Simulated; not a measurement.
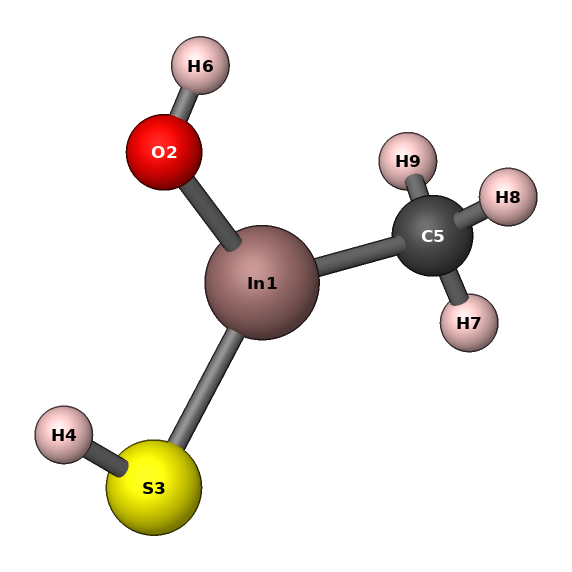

The questions are on Mulliken charges. The geometry was computed by an optimisation with PBE0-D4/def2-TZVP. Method: RKS PBE0-D4/def2-TZVP, core potentials on In.

Give the Mulliken charges atom by atom.

```
atom  value (e)
 In1       0.79
  O2      −0.67
  S3      −0.47
  H4       0.19
  C5      −0.62
  H6       0.30
  H7       0.16
  H8       0.15
  H9       0.15
```

Mulliken values depend strongly on the basis set and can even reverse the polarity of a bond.

Cost: the PBE0-D4/def2-TZVP run behind this (9 atoms in its input) needed 39 s on 4 threads of Arm Neoverse V1. The host was shared with other jobs. The program was a development build.
